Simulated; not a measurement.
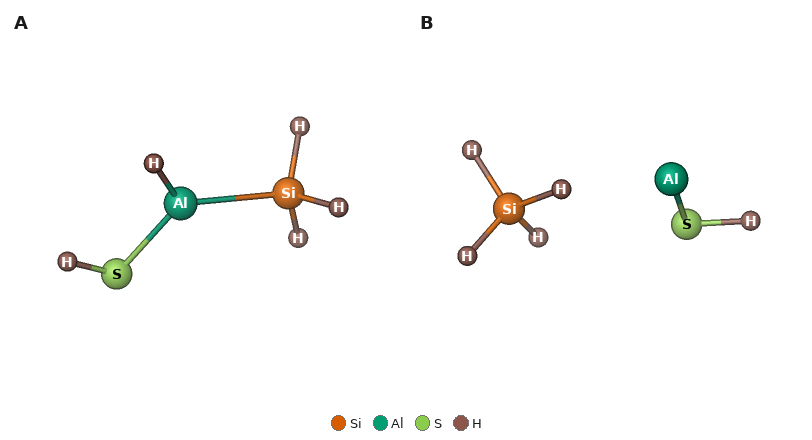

2 stationary structures of one formula. Geometries: PBE0-D4/def2-TZVP. Electronic energies: RHF-CCSD(T) (frozen core)/def2-TZVPP, without zero-point energy. No frequency run is at hand to confirm each as a minimum. Each is one conformer, not always the lowest.

### Which structure is the most stable?

A is lowest (Cs); B lies 0.818 eV above it.

Give E(B) − E(A) in eV at these levels too: PBE0-D4/def2-TZVP; PBE-D4/def2-TZVPP; B3LYP-D4/def2-TZVPP; r2SCAN-D4/def2-TZVPP; RHF-CCSD(T) (frozen core)/def2-TZVPP; ωB97M-V/def2-TZVPP; PBE0-D4/def2-TZVPP.

```tsv
level	E(B) − E(A) (eV)
PBE0-D4/def2-TZVP	+0.902
PBE-D4/def2-TZVPP	+0.813
B3LYP-D4/def2-TZVPP	+0.703
r2SCAN-D4/def2-TZVPP	+1.004
RHF-CCSD(T) (frozen core)/def2-TZVPP	+0.818
ωB97M-V/def2-TZVPP	+0.714
PBE0-D4/def2-TZVPP	+0.899
```

Time and hardware: 14 timed runs behind this (inputs of 8 atoms) took 2.2 to 39 s of wall time each (median 4.8 s), on 2 threads of Arm Neoverse V1. The hosts were shared with other jobs. The program was a development build.
